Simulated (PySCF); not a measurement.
# C₂H₇AlO, SMILES `C[Al](C)O`: electronic structure

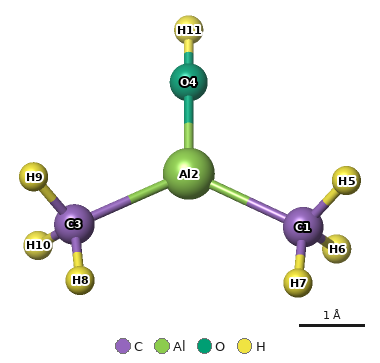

The molecule, with its atoms numbered as below. No frequency check shows the geometry to be a minimum.

Geometry (Å), atoms numbered from 1:

```
C1       1.7685   -0.8798   -0.0009
Al2      0.0002    0.0524    0.0048
C3      -1.7672   -0.8820   -0.0009
O4      -0.0017    1.6999   -0.0016
H5       2.4166   -0.5078    0.7973
H6       2.3072   -0.7058   -0.9364
H7       1.6844   -1.9603    0.1235
H8      -1.6817   -1.9624    0.1235
H9      -2.4157   -0.5108    0.7973
H10     -2.3061   -0.7088   -0.9364
H11     -0.0021    2.6458   -0.0075
```

Part 1: Bonding charge

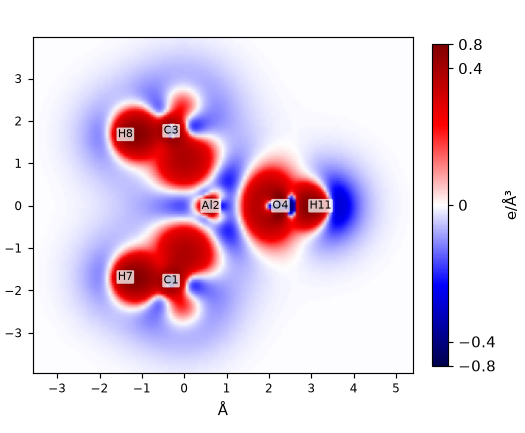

Deformation density (molecule less spherical, spin-averaged free atoms) in the plane of C1, Al2, C3, O4, H7, H8 and H11; colour scale in e/Å³, logarithmic beyond ±0.1; red: gain, blue: loss.

PySCF calculation, ωB97X/def2-TZVP, gas phase; geometry: GFN2-xTB.

**How much density has each bond in this plane gained at its critical point, relative to the free atoms?**

O4–H11: +0.84 e/Å³ at the bond critical point (bond length 0.95 Å, Mayer order 0.9). C1–H7 and C3–H8: +0.68 e/Å³ at the bond critical point (bond length 1.09 Å, Mayer order 1.0). C1–Al2 and Al2–C3: +0.16 e/Å³ at the bond critical point (bond length 2.00 Å, Mayer order 0.9). Al2–O4: +0.05 e/Å³ at the bond critical point (bond length 1.65 Å, Mayer order 1.1); up to 0.6 Å beside the axis the gain reaches +0.28 e/Å³. In all, 2.7 electrons gather in the regions of gain relative to the promolecule. A small or negative value marks a very polar bond, one between electron-rich atoms, whose free-atom densities already overlap strongly, a long bond to a heavier atom, or a closed-shell contact such as a hydrogen bond.

**Where do the Hirshfeld charges lie?**

The highest Hirshfeld charge is on Al2 (+0.63 e), the lowest on O4 (−0.41 e).

Part 2: Bond critical points

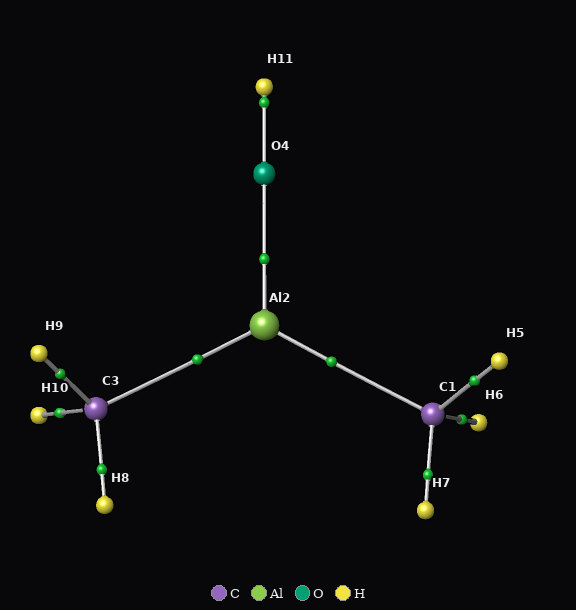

Molecular graph of the electron density (QTAIM): bond paths, bond critical points (green), ring points (magenta, if any); weak paths are dashed.

**How many critical points of each kind are there, and does the count close?**

11 nuclei, 10 bond, 0 ring and 0 cage critical points: 11 − 10 + 0 − 0 = 1, as the Poincaré–Hopf relation requires.

**Tabulate density, Laplacian, ellipticity and energy density at the bond critical points (atomic units).**

```tsv
bond	length (Å)	ρ (a.u.)	∇²ρ (a.u.)	ε	H (a.u.)
O4–H11	0.946	0.366	−2.60	0.00	−0.720
C1–H7 (2 alike)	1.091	0.271	−0.89	0.03	−0.272
C1–H5 (2 alike)	1.093	0.268	−0.88	0.03	−0.268
C3–H10 (2 alike)	1.093	0.268	−0.87	0.03	−0.268
Al2–O4	1.647	0.113	+0.96	0.02	−0.006
C1–Al2 (2 alike)	1.999	0.083	+0.21	0.08	−0.027
```

**What kind of interaction is C1–H5?**

Shared-shell (covalent): ρ = 0.268, ∇²ρ = −0.88, H = −0.268 a.u.

Part 3: Local ionisation energy

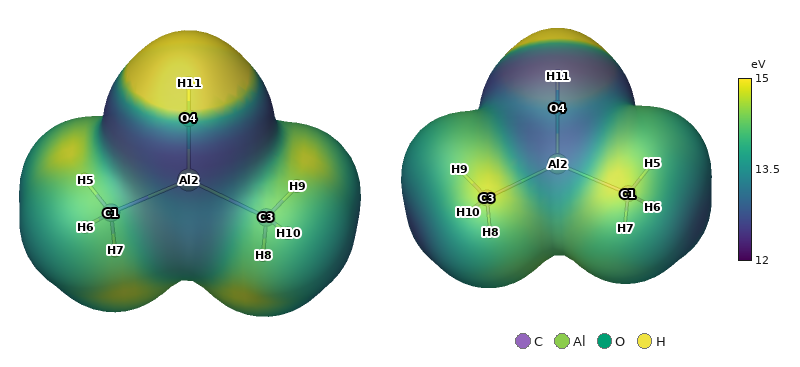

Average local ionisation energy on the surface of electron density 0.001 a.u. (back view left, front view right).

**Where are the most loosely bound electrons on this surface?**

The lowest value is 12.5 eV, 1.9 Å from O4, and at like points elsewhere. Further minima include 12.7 eV, near H6 (1.85 Å), H7 (1.92 Å), H5 (1.96 Å) and C1 (2.03 Å), and at like points elsewhere; 12.8 eV, over Al2, off the plane of its three bonds (2.0 Å). For comparison, the highest occupied orbital lies at −9.7 eV.

Part 4: In an electric field

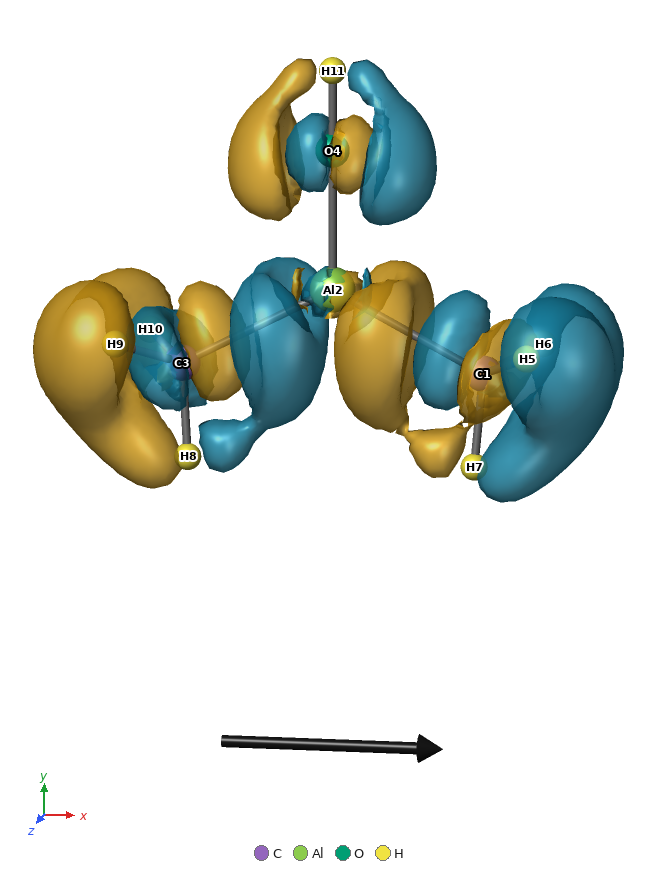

Change of the electron density in a uniform field of 0.21 V/Å along +x (arrow), surfaces at ±0.0015 e/Å³ (yellow: gain, teal: loss).

Method: ωB97X/def2-TZVP; geometry: GFN2-xTB; program: PySCF. A basis without diffuse functions makes polarisabilities too small.

**What dipole is induced, and what polarisability does it imply?**

The induced dipole is 0.62 D (along the field); α along this axis, from the fields in both directions, is 61 bohr³ (9.0 Å³).

**Which atoms gain and lose the most charge?**

Electrons gather most on H9 (Hirshfeld charge changes by −0.007 e) and leave H5 most (+0.007 e); 0.055 electrons are displaced in all.

Part 5: Removing or adding an electron

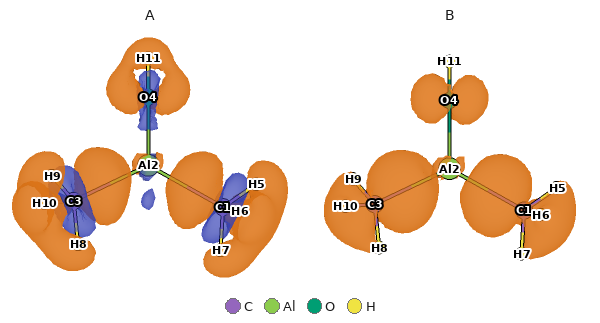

The Fukui function f⁻ from two separate SCF calculations and the density of the HOMO, at ±0.02 e/Å³ (orange positive, blue negative).

Level of theory: ωB97X/def2-TZVP (PySCF), at a geometry from GFN2-xTB.

**Which panel is which, and how good is the frozen-orbital picture?**

A is f⁻ (it has negative regions), B the HOMO density. The HOMO lies on C1 and C3 (27 % each), Al2 (17 %) and O4 (10 %); f⁻ (Hirshfeld-condensed) is largest on C1 and C3 (0.17 each) and Al2 (0.14); the vertical ionisation energy is 9.59 eV (the stability of the cation's solution wasn't checked). Relaxation shifts 27 % of the electron between atoms. The orbital energy is −9.67 eV.

The PySCF runs shown took 21 s, 49 s and 69 s on 1 thread of Arm Neoverse V2, with other jobs on the host.
